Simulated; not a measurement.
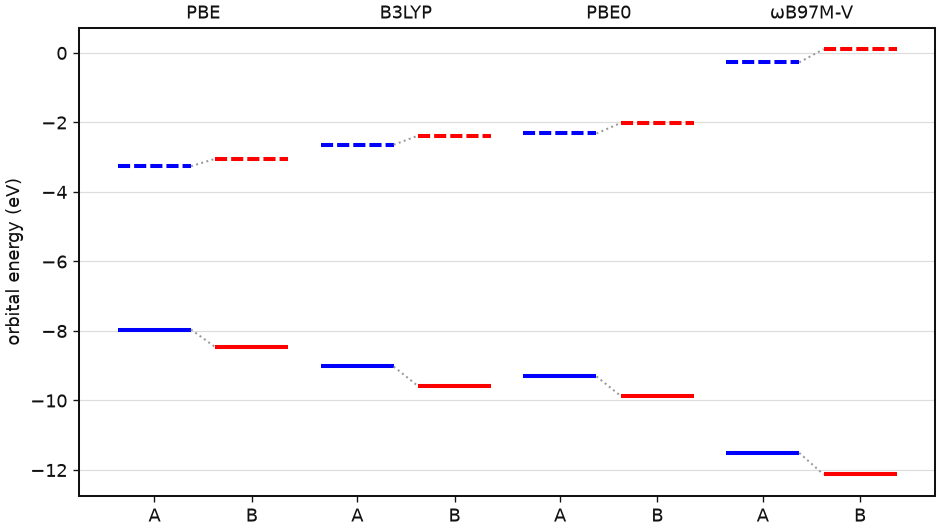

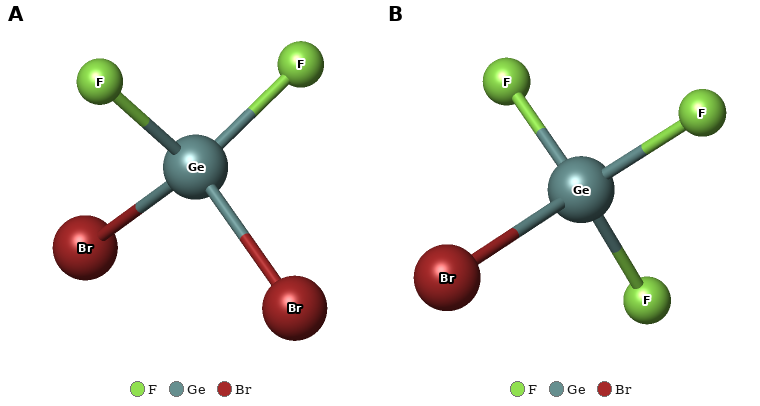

One change: A, GeBr₂F₂ (SMILES [F][Ge]([F])([Br])[Br]), becomes B, GeBrF₃ (SMILES [F][Ge]([F])([F])[Br]). Br on Ge is replaced by F. HOMO (solid) and LUMO (dashed) computed in def2-TZVPP at PBE0-D4/def2-TZVP geometries, both minima by their frequencies, gas phase. Empty levels above zero depend strongly on the basis.

Q: What does the change do to HOMO and LUMO?

A: PBE: the HOMO falls by 0.51 eV, the LUMO rises by 0.21 eV, and the separation goes from 4.70 to 5.42 eV. B3LYP: the HOMO falls by 0.56 eV, the LUMO rises by 0.26 eV, and the separation goes from 6.38 to 7.21 eV. PBE0: the HOMO falls by 0.57 eV, the LUMO rises by 0.30 eV, and the separation goes from 6.99 to 7.86 eV. ωB97M-V: the HOMO falls by 0.62 eV, the LUMO rises by 0.38 eV, and the separation goes from 11.23 to 12.24 eV.

Q: Do the functionals agree on the effect?

A: They agree on the direction for both levels; the HOMO shift lies between −0.62 and −0.51 eV and the LUMO shift between 0.21 and 0.38 eV, while the separations themselves differ by up to 6.8 eV between functionals.
